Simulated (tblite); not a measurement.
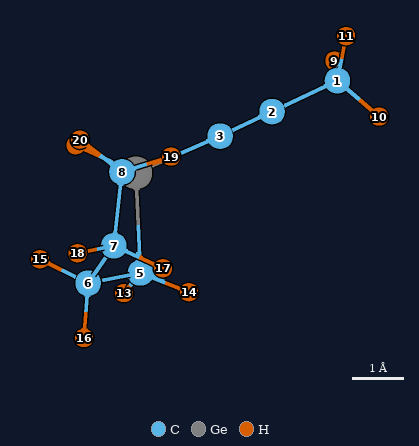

Figure 1. The structure as given in the input (ball-and-stick view, seen at a tilt; atoms are numbered from 1 in the order of the input). Sticks mark near contacts.

## C$_{7}$H$_{12}$Ge: geometry relaxation

The run: geometry relaxation of C$_{7}$H$_{12}$Ge, SMILES CC#[C][GeH]1[CH2]CC[CH2]1. Method and program: GFN2-xTB geometry optimisation, gas phase (tblite 0.8.0).

It belongs to a series of runs on one base structure; here: constitutional isomer.

Log:
```
step      E/eV     max force
  0    -624.04879    4.340
  1    -624.01096    7.197
  2    -624.31047    0.789
  3    -624.35661    0.817
  4    -624.41345    0.742
  5    -624.44368    0.386
  6    -624.45918    0.241
  7    -624.47570    0.308
  8    -624.48681    0.296
  9    -624.49583    0.225
 10    -624.50284    0.182
 11    -624.50939    0.185
 12    -624.51546    0.182
 13    -624.52160    0.187
 14    -624.52755    0.187
 15    -624.53262    0.215
 16    -624.53659    0.219
 17    -624.53986    0.165
 18    -624.54289    0.130
 19    -624.54569    0.134
 20    -624.54811    0.140
 21    -624.55041    0.119
 22    -624.55300    0.152
 23    -624.55579    0.189
 24    -624.55818    0.150
 25    -624.55978    0.090
 26    -624.56101    0.107
 27    -624.56250    0.148
 28    -624.56449    0.197
 29    -624.56683    0.172
 30    -624.56917    0.111
 31    -624.57136    0.104
 32    -624.57354    0.176
 33    -624.57561    0.185
 34    -624.57713    0.109
 35    -624.57809    0.065
 36    -624.57890    0.070
 37    -624.57987    0.105
 38    -624.58106    0.109
 39    -624.58229    0.086
 40    -624.58329    0.064
 41    -624.58409    0.065
 42    -624.58481    0.059
 43    -624.58542    0.063
 44    -624.58591    0.059
 45    -624.58637    0.045
 46    -624.58692    0.053
 47    -624.58761    0.067
 48    -624.58845    0.075
 49    -624.58933    0.065
 50    -624.59010    0.069
 51    -624.59071    0.063
 52    -624.59115    0.041
 53    -624.59147    0.048
 54    -624.59179    0.041
 55    -624.59213    0.047
 56    -624.59243    0.040
 57    -624.59263    0.038
 58    -624.59283    0.042
 59    -624.59308    0.043
 60    -624.59340    0.053
 61    -624.59376    0.055
 62    -624.59412    0.039
 63    -624.59448    0.044
 64    -624.59491    0.053
 65    -624.59543    0.067
 66    -624.59598    0.080
 67    -624.59647    0.066
 68    -624.59683    0.042
 69    -624.59710    0.039
 70    -624.59738    0.050
 71    -624.59770    0.053
 72    -624.59805    0.041
 73    -624.59839    0.042
 74    -624.59872    0.045
 75    -624.59912    0.060
 76    -624.59973    0.076
 77    -624.60077    0.085
 78    -624.60203    0.082
 79    -624.60320    0.065
 80    -624.60414    0.058
 81    -624.60485    0.066
 82    -624.60546    0.093
 83    -624.60603    0.061
 84    -624.60660    0.057
 85    -624.60706    0.046
 86    -624.60738    0.044
 87    -624.60771    0.031
 88    -624.60791    0.026
 89    -624.60805    0.024
 90    -624.60815    0.022
 91    -624.60824    0.022
 92    -624.60833    0.021
 93    -624.60841    0.016
 94    -624.60845    0.011
 95    -624.60848    0.009
```

Trajectory as extended XYZ (Å, eV, eV/Å), 11 of the 96 frames kept, from step=0 to step=95:
```
20
Properties=species:S:1:pos:R:3:forces:R:3 step=0 energy=-624.04879
C     4.2382    0.1959    0.0434   -0.4520   0.5710  -0.8430
C     2.7940    0.1645   -0.3041    4.2310  -0.0780   0.9650
C     1.6479    0.1391   -0.5806   -2.4050   0.1450  -0.9700
Ge   -0.1734    0.1339   -1.0646    0.4770  -0.3480  -0.0580
C    -1.0503   -1.4810   -0.3178   -0.2480   1.1840  -0.1840
C    -2.4247   -0.7993   -0.1788    0.0850  -1.4390  -0.8400
C    -2.2218    0.4164    0.6583   -1.9760   0.6440   1.2680
C    -1.2518    1.3663    0.0299    1.5030   0.2430   0.5520
H     4.8628   -0.1137   -0.8295   -0.6110   0.0640   0.6030
H     4.4620   -0.4421    0.8960   -0.0950   0.1070  -0.0710
H     4.5045    1.2526    0.2542   -0.1090  -0.6210   0.0950
H    -0.4360    0.2802   -2.5541    0.2310  -0.0310   0.0480
H    -1.0596   -2.3140   -1.0069   -0.0400  -0.3440   0.3290
H    -0.6995   -1.7008    0.6966    0.1550  -0.3910  -0.4870
H    -2.7333   -0.4998   -1.2151   -0.3140  -0.3380   0.8800
H    -3.1031   -1.5299    0.2884   -0.2790   0.4660  -0.3430
H    -1.8611    0.1019    1.6587   -0.2050   0.1710  -0.4290
H    -3.2141    0.9297    0.8080    0.6890  -0.3930   0.0870
H    -0.6006    1.7406    0.8657   -0.5560   0.3430  -0.9610
H    -1.6849    2.1703   -0.5605   -0.0800   0.0440   0.3590
20
Properties=species:S:1:pos:R:3:forces:R:3 step=10 energy=-624.50284
C     4.2752    0.2146    0.0399   -0.0740   0.0100  -0.0290
C     2.8733    0.1693   -0.3161    0.1130   0.0490   0.0010
C     1.7253    0.1778   -0.6821   -0.0370  -0.0130   0.0010
Ge   -0.1312    0.1210   -1.0561    0.1470  -0.0420   0.0010
C    -1.0807   -1.4629   -0.3497    0.0040   0.0580  -0.0580
C    -2.4610   -0.8319   -0.1726    0.0450  -0.0210   0.0720
C    -2.2737    0.4230    0.6908   -0.0460  -0.0210  -0.0200
C    -1.2260    1.3537    0.0562   -0.0450  -0.0670  -0.0190
H     4.8605   -0.1255   -0.8177    0.0600   0.0540   0.1630
H     4.4694   -0.4295    0.9011    0.0030   0.0710  -0.1240
H     4.5434    1.2445    0.2893    0.0720  -0.1380  -0.0280
H    -0.3435    0.2813   -2.5453    0.0660   0.0420  -0.0150
H    -1.0865   -2.3522   -0.9776   -0.0980   0.0820  -0.0340
H    -0.6489   -1.7461    0.6159   -0.1540   0.0010  -0.0770
H    -2.8564   -0.5428   -1.1563    0.0510  -0.0040   0.1370
H    -3.1816   -1.5217    0.2732    0.0490   0.0310   0.1150
H    -1.9248    0.1067    1.6780   -0.0260   0.0110  -0.0460
H    -3.2263    0.9385    0.8266   -0.0030   0.0170  -0.0050
H    -0.6156    1.8464    0.8148   -0.0830  -0.0370   0.0120
H    -1.6960    2.1466   -0.5251   -0.0430  -0.0830  -0.0470
20
Properties=species:S:1:pos:R:3:forces:R:3 step=19 energy=-624.54569
C     4.3173    0.2262    0.0363   -0.0880  -0.0080  -0.0370
C     2.9211    0.2025   -0.3503    0.0420   0.0070   0.0260
C     1.7621    0.1765   -0.6830   -0.1090  -0.0210   0.0630
Ge   -0.1070    0.1141   -1.0510    0.1060  -0.0320   0.0750
C    -1.1124   -1.4586   -0.3766    0.0150  -0.0130  -0.0280
C    -2.4824   -0.8341   -0.1407    0.0220  -0.0380   0.0130
C    -2.2883    0.4227    0.7028   -0.0240   0.0280   0.0050
C    -1.2437    1.3312    0.0460   -0.0030   0.0590   0.0080
H     4.9346   -0.1237   -0.7923    0.0000   0.0370   0.0590
H     4.4630   -0.4315    0.8948    0.0400   0.0500  -0.0380
H     4.6124    1.2425    0.3053   -0.0040  -0.0910  -0.0250
H    -0.2545    0.3173   -2.5474   -0.0120   0.0100   0.0420
H    -1.1672   -2.3192   -1.0372    0.0110  -0.0130  -0.0490
H    -0.6893   -1.7877    0.5751    0.0060  -0.0380  -0.0540
H    -2.9207   -0.5527   -1.1040   -0.0400  -0.0460   0.0600
H    -3.1591   -1.5282    0.3616   -0.0320  -0.0160  -0.0310
H    -1.9486    0.1219    1.6974    0.0200   0.0230  -0.0340
H    -3.2388    0.9494    0.8213    0.0300  -0.0100   0.0290
H    -0.6731    1.8634    0.8050    0.0330   0.0610  -0.0300
H    -1.7307    2.0789   -0.5759   -0.0140   0.0510  -0.0560
20
Properties=species:S:1:pos:R:3:forces:R:3 step=28 energy=-624.56449
C     4.3349    0.2277    0.0315   -0.0660   0.0020  -0.0130
C     2.9343    0.2037   -0.3431    0.0850  -0.0270   0.0690
C     1.7576    0.1573   -0.6038   -0.0700   0.0030  -0.0280
Ge   -0.1036    0.1116   -1.0147    0.1930  -0.0320   0.0260
C    -1.1329   -1.4696   -0.4055    0.0390   0.0170   0.0090
C    -2.4931   -0.8436   -0.1164    0.0160  -0.0060  -0.0080
C    -2.2849    0.4307    0.7043   -0.0330   0.0420   0.0350
C    -1.2602    1.3458    0.0254    0.0240   0.0290   0.0080
H     4.9658   -0.1181   -0.7882   -0.0880   0.0070  -0.0060
H     4.4805   -0.4291    0.8893    0.0510   0.0240   0.0050
H     4.6355    1.2410    0.3011   -0.0350  -0.0370  -0.0030
H    -0.2074    0.3435   -2.5023    0.0080   0.0030  -0.0900
H    -1.2012   -2.2884   -1.1178   -0.0280   0.0130  -0.0210
H    -0.7006   -1.8652    0.5148    0.0050  -0.0200   0.0010
H    -2.9788   -0.5841   -1.0611   -0.0090   0.0090   0.0020
H    -3.1440   -1.5407    0.4159   -0.0180   0.0180   0.0150
H    -1.9187    0.1496    1.6944    0.0160  -0.0150  -0.0100
H    -3.2361    0.9518    0.8382    0.0090  -0.0220   0.0280
H    -0.7056    1.9265    0.7616   -0.0220   0.0020   0.0110
H    -1.7468    2.0603   -0.6363   -0.0760  -0.0100  -0.0310
20
Properties=species:S:1:pos:R:3:forces:R:3 step=38 energy=-624.58106
C     4.3451    0.2198    0.0487   -0.0360   0.0120  -0.0070
C     2.9319    0.1715   -0.2626    0.0180  -0.0020   0.0200
C     1.7569    0.1373   -0.5329   -0.0430   0.0000   0.0090
Ge   -0.0900    0.1177   -0.9975    0.1060  -0.0160   0.0210
C    -1.1468   -1.4684   -0.4387    0.0190   0.0110  -0.0200
C    -2.4923   -0.8417   -0.0886   -0.0220  -0.0060   0.0020
C    -2.2668    0.4366    0.7176   -0.0080   0.0450   0.0430
C    -1.2877    1.3612   -0.0061    0.0580  -0.0020  -0.0390
H     4.9226   -0.1153   -0.8126    0.0020  -0.0040   0.0190
H     4.5700   -0.4205    0.9011   -0.0250  -0.0220  -0.0140
H     4.6341    1.2415    0.2931    0.0020   0.0120  -0.0090
H    -0.1242    0.3542   -2.4938    0.0010  -0.0050  -0.0130
H    -1.2549   -2.2248   -1.2121    0.0000  -0.0410  -0.0180
H    -0.7080   -1.9521    0.4355    0.0120   0.0530  -0.0030
H    -3.0233   -0.5952   -1.0109   -0.0060   0.0460  -0.0230
H    -3.1172   -1.5322    0.4793   -0.0340  -0.0610   0.0160
H    -1.8547    0.1661    1.6915    0.0370  -0.0310   0.0200
H    -3.2180    0.9434    0.8901   -0.0330   0.0040   0.0340
H    -0.7700    2.0093    0.7004   -0.0100  -0.0040  -0.0450
H    -1.8119    2.0022   -0.7143   -0.0410   0.0100   0.0080
20
Properties=species:S:1:pos:R:3:forces:R:3 step=48 energy=-624.58845
C     4.3418    0.2176    0.0608   -0.0280  -0.0050  -0.0050
C     2.9238    0.1659   -0.2229   -0.0290   0.0010  -0.0340
C     1.7455    0.1275   -0.4793   -0.0130   0.0140  -0.0220
Ge   -0.0848    0.1203   -1.0030    0.0070   0.0180  -0.0130
C    -1.1572   -1.4613   -0.4665    0.0040   0.0210   0.0140
C    -2.4949   -0.8369   -0.0801   -0.0310   0.0270   0.0070
C    -2.2443    0.4301    0.7360    0.0310   0.0370   0.0310
C    -1.3077    1.3608   -0.0344    0.0530  -0.0010  -0.0370
H     4.9014   -0.1173   -0.8127   -0.0040  -0.0040   0.0150
H     4.5831   -0.4278    0.9051   -0.0020   0.0270   0.0030
H     4.6325    1.2422    0.2926    0.0100  -0.0260   0.0310
H    -0.0668    0.3543   -2.5007    0.0060   0.0110  -0.0030
H    -1.2781   -2.2161   -1.2407    0.0050  -0.0050   0.0070
H    -0.7023   -1.9412    0.4003   -0.0020  -0.0360   0.0180
H    -3.0455   -0.5610   -0.9816   -0.0050  -0.0200  -0.0670
H    -3.1106   -1.5378    0.4861   -0.0190  -0.0340   0.0170
H    -1.7853    0.1510    1.6857    0.0650  -0.0230   0.0300
H    -3.1875    0.9320    0.9616   -0.0250  -0.0080   0.0060
H    -0.7948    2.0517    0.6324   -0.0240   0.0070   0.0070
H    -1.8736    1.9566   -0.7512    0.0010  -0.0020  -0.0050
20
Properties=species:S:1:pos:R:3:forces:R:3 step=57 energy=-624.59263
C     4.3263    0.2152    0.0682   -0.0020  -0.0070   0.0100
C     2.9109    0.1721   -0.2272   -0.0030   0.0080   0.0050
C     1.7321    0.1379   -0.4798    0.0140   0.0000  -0.0210
Ge   -0.0908    0.1229   -1.0173   -0.0010   0.0240   0.0010
C    -1.1596   -1.4602   -0.4674    0.0070   0.0060  -0.0030
C    -2.4952   -0.8324   -0.0794   -0.0010   0.0190   0.0010
C    -2.2206    0.4248    0.7456    0.0180   0.0090   0.0060
C    -1.3129    1.3640   -0.0496    0.0010  -0.0060  -0.0210
H     4.8901   -0.1237   -0.8010    0.0060   0.0070   0.0150
H     4.5565   -0.4317    0.9140   -0.0060  -0.0040   0.0070
H     4.6258    1.2349    0.3097   -0.0060  -0.0090  -0.0010
H    -0.0456    0.3633   -2.5146   -0.0340  -0.0110   0.0120
H    -1.2802   -2.2210   -1.2356   -0.0020  -0.0030  -0.0020
H    -0.7047   -1.9344    0.4033    0.0190  -0.0180  -0.0070
H    -3.0384   -0.5498   -0.9846   -0.0200   0.0090  -0.0050
H    -3.1185   -1.5332    0.4812    0.0170   0.0000   0.0040
H    -1.7154    0.1288    1.6680    0.0030   0.0040   0.0170
H    -3.1553    0.9204    1.0184    0.0050  -0.0090   0.0000
H    -0.8082    2.0759    0.6020   -0.0080  -0.0200  -0.0130
H    -1.9013    1.9372   -0.7669   -0.0050   0.0030  -0.0030
20
Properties=species:S:1:pos:R:3:forces:R:3 step=66 energy=-624.59598
C     4.3169    0.2101    0.0898   -0.0080  -0.0040   0.0020
C     2.9074    0.1814   -0.2381    0.0020  -0.0020  -0.0020
C     1.7356    0.1547   -0.5231    0.0050  -0.0110   0.0110
Ge   -0.0960    0.1258   -1.0351   -0.0110   0.0790  -0.0040
C    -1.1563   -1.4574   -0.4776   -0.0040  -0.0160  -0.0040
C    -2.4856   -0.8294   -0.0685   -0.0060   0.0080   0.0200
C    -2.1964    0.4235    0.7560    0.0250   0.0180   0.0060
C    -1.3209    1.3674   -0.0683    0.0140  -0.0050   0.0050
H     4.9007   -0.1308   -0.7657   -0.0130   0.0040   0.0160
H     4.5190   -0.4430    0.9387   -0.0110   0.0090  -0.0070
H     4.6226    1.2255    0.3427   -0.0190  -0.0140   0.0000
H    -0.0940    0.3599   -2.5304    0.0060  -0.0060  -0.0390
H    -1.2899   -2.2109   -1.2498   -0.0080  -0.0150  -0.0440
H    -0.6937   -1.9475    0.3796    0.0210   0.0070   0.0240
H    -3.0441   -0.5372   -0.9618    0.0000  -0.0220  -0.0040
H    -3.0987   -1.5346    0.4962   -0.0100  -0.0060   0.0210
H    -1.6554    0.1296    1.6592   -0.0190  -0.0030   0.0100
H    -3.1256    0.9102    1.0632    0.0180  -0.0050  -0.0130
H    -0.8193    2.0957    0.5674   -0.0100  -0.0030  -0.0320
H    -1.9315    1.9176   -0.7871    0.0270  -0.0140   0.0370
20
Properties=species:S:1:pos:R:3:forces:R:3 step=76 energy=-624.59973
C     4.2902    0.2015    0.1165   -0.0030  -0.0020   0.0050
C     2.8901    0.1824   -0.2497    0.0060  -0.0090  -0.0020
C     1.7239    0.1637   -0.5575    0.0240  -0.0050  -0.0150
Ge   -0.1047    0.1378   -1.0754   -0.0340   0.0660  -0.0180
C    -1.1475   -1.4507   -0.4999   -0.0340  -0.0150   0.0030
C    -2.4671   -0.8320   -0.0449   -0.0140   0.0160   0.0100
C    -2.1582    0.4243    0.7700   -0.0180  -0.0090  -0.0140
C    -1.3172    1.3717   -0.0869   -0.0490  -0.0100   0.0180
H     4.9005   -0.1395   -0.7204   -0.0340   0.0040   0.0090
H     4.4615   -0.4569    0.9686   -0.0030   0.0250  -0.0090
H     4.5924    1.2151    0.3814   -0.0130  -0.0230   0.0090
H    -0.1278    0.3589   -2.5765    0.0340   0.0060   0.0270
H    -1.3021   -2.1906   -1.2815   -0.0110  -0.0360  -0.0160
H    -0.6603   -1.9505    0.3369    0.0360  -0.0110   0.0230
H    -3.0538   -0.5495   -0.9237   -0.0040   0.0200   0.0220
H    -3.0637   -1.5372    0.5396    0.0480  -0.0020   0.0040
H    -1.5977    0.1324    1.6630    0.0120   0.0220  -0.0450
H    -3.0811    0.9076    1.1000    0.0040  -0.0010  -0.0090
H    -0.8203    2.1254    0.5213    0.0290  -0.0320  -0.0050
H    -1.9622    1.8968   -0.7937    0.0230  -0.0030   0.0020
20
Properties=species:S:1:pos:R:3:forces:R:3 step=86 energy=-624.60738
C     4.2065    0.1787    0.1828    0.0060   0.0050   0.0070
C     2.8319    0.1747   -0.2654    0.0060   0.0010   0.0320
C     1.6856    0.1790   -0.6389   -0.0080   0.0020   0.0060
Ge   -0.1358    0.1659   -1.1721   -0.0040   0.0060  -0.0400
C    -1.1347   -1.4382   -0.5601   -0.0240  -0.0070   0.0040
C    -2.4184   -0.8431    0.0161    0.0000   0.0040  -0.0090
C    -2.0700    0.4296    0.7881   -0.0070  -0.0120  -0.0010
C    -1.3248    1.3842   -0.1442   -0.0330   0.0020   0.0220
H     4.8601   -0.1614   -0.6199    0.0060   0.0070   0.0130
H     4.3205   -0.4836    1.0408    0.0040  -0.0090  -0.0110
H     4.4948    1.1877    0.4762    0.0220   0.0030  -0.0110
H    -0.1380    0.3916   -2.6694   -0.0130   0.0130  -0.0080
H    -1.3487   -2.1627   -1.3433   -0.0010  -0.0170   0.0100
H    -0.5713   -1.9509    0.2211   -0.0090  -0.0040  -0.0020
H    -3.0928   -0.5770   -0.8031   -0.0010  -0.0250   0.0250
H    -2.9347   -1.5607    0.6597    0.0220   0.0330  -0.0180
H    -1.4247    0.1662    1.6303    0.0010  -0.0070  -0.0100
H    -2.9739    0.8935    1.1902    0.0110   0.0080  -0.0040
H    -0.8065    2.1613    0.4138    0.0150  -0.0010   0.0020
H    -2.0303    1.8759   -0.8153    0.0090  -0.0020  -0.0070
20
Properties=species:S:1:pos:R:3:forces:R:3 step=95 energy=-624.60848
C     4.1894    0.1752    0.1999    0.0000   0.0020  -0.0010
C     2.8169    0.1761   -0.2572    0.0050   0.0040   0.0010
C     1.6765    0.1837   -0.6495   -0.0050  -0.0010  -0.0010
Ge   -0.1432    0.1709   -1.1974    0.0040  -0.0030   0.0000
C    -1.1357   -1.4368   -0.5757   -0.0010   0.0000   0.0000
C    -2.4083   -0.8450    0.0270    0.0010  -0.0050   0.0000
C    -2.0495    0.4305    0.7885   -0.0020  -0.0020   0.0030
C    -1.3259    1.3869   -0.1576   -0.0020  -0.0040   0.0000
H     4.8484   -0.1647   -0.5985   -0.0060  -0.0020  -0.0050
H     4.2971   -0.4913    1.0553   -0.0020   0.0030   0.0010
H     4.4826    1.1823    0.4952    0.0020   0.0000   0.0060
H    -0.1468    0.4069   -2.6939   -0.0020   0.0010   0.0040
H    -1.3636   -2.1645   -1.3524    0.0020   0.0070   0.0000
H    -0.5577   -1.9492    0.1952   -0.0020   0.0030  -0.0030
H    -3.1066   -0.5902   -0.7747    0.0020  -0.0030   0.0070
H    -2.9017   -1.5620    0.6873   -0.0030   0.0040  -0.0020
H    -1.3854    0.1697    1.6166    0.0000  -0.0060   0.0010
H    -2.9461    0.8918    1.2091    0.0030   0.0070   0.0000
H    -0.8016    2.1681    0.3898    0.0020  -0.0060  -0.0020
H    -2.0438    1.8724   -0.8196    0.0040   0.0010  -0.0080
```

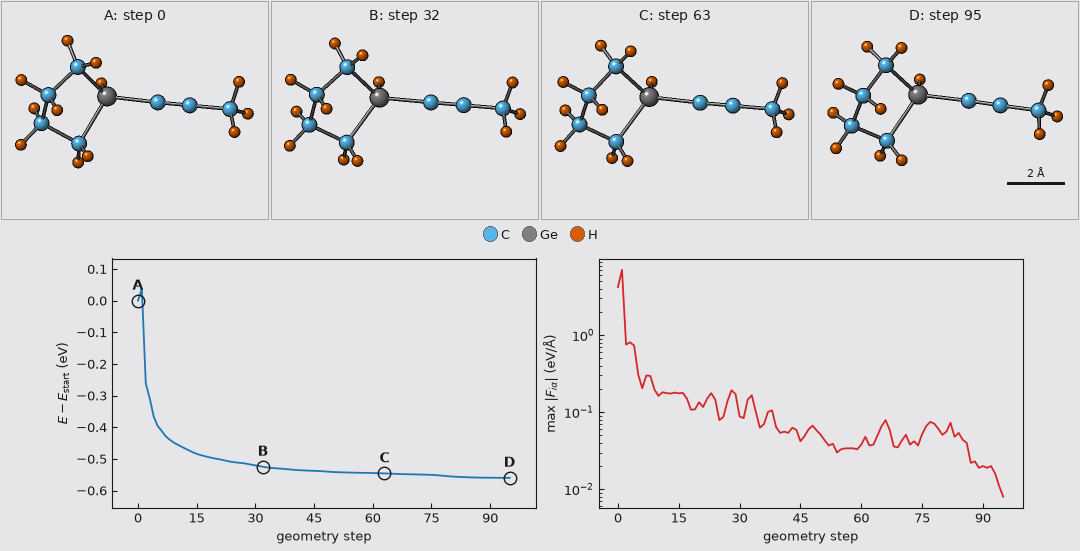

Figure 2. Frames of the relaxation (ball-and-stick view, seen at a tilt) above the curves, on which the letters mark them (steps are counted from 0).

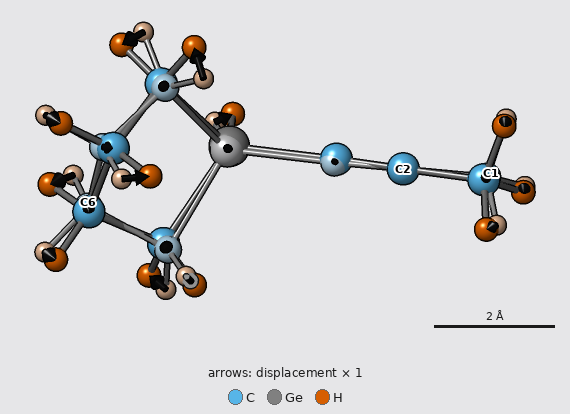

Figure 3. Start (faint) and end (solid) with the displacements as black arrows, at true length (ball-and-stick view, seen at a tilt). The two geometries are laid on each other by the best rigid fit. H19 moves most after the best rigid fit: 0.67 Å. Largest moves by element: H 0.67 Å, C 0.28 Å, Ge 0.14 Å. Distances before and after: C1–C2 1.486 → 1.447 Å, C6–C7 1.490 → 1.528 Å, C7–H18 1.127 → 1.093 Å, C7–C8 1.496 → 1.528 Å. Among the angles that change: Ge4–C5–C6 93.9° → 103.1°, H13–C5–H14 116.0° → 107.5°, C3–Ge4–H12 114.7° → 106.6°. After 95 geometry steps the energy has fallen by 0.560 eV. Largest force component: 4.2 eV/Å at the start, 0.008 eV/Å at the end. (Atoms are counted from 1 in the order of the input.)

This output came from the following input.

Input file:
```
{"job": {"kind": "relax", "xc": "GFN2-xTB", "basis": "xTB"}, "charge": 0, "multiplicity": 1}
C      4.238200     0.195900     0.043400
C      2.794000     0.164500    -0.304100
C      1.647900     0.139100    -0.580600
Ge    -0.173400     0.133900    -1.064600
C     -1.050300    -1.481000    -0.317800
C     -2.424700    -0.799300    -0.178800
C     -2.221800     0.416400     0.658300
C     -1.251800     1.366300     0.029900
H      4.862800    -0.113700    -0.829500
H      4.462000    -0.442100     0.896000
H      4.504500     1.252600     0.254200
H     -0.436000     0.280200    -2.554100
H     -1.059600    -2.314000    -1.006900
H     -0.699500    -1.700800     0.696600
H     -2.733300    -0.499800    -1.215100
H     -3.103100    -1.529900     0.288400
H     -1.861100     0.101900     1.658700
H     -3.214100     0.929700     0.808000
H     -0.600600     1.740600     0.865700
H     -1.684900     2.170300    -0.560500
```

The first line tells a small driver script what to run in tblite; the rest is the geometry in Å.

Launch command:
```bash
OMP_NUM_THREADS=1 python <driver script> task.json out
```

Key numbers:

```tsv
quantity	value
outcome	converged
total energy	−624.6085 eV
hardware	1 CPU thread, shared host
wall time	1.2 s
peak memory	0.18 GiB
```

Hardware used: one thread of Arm Neoverse N1. The machine was shared with other jobs.
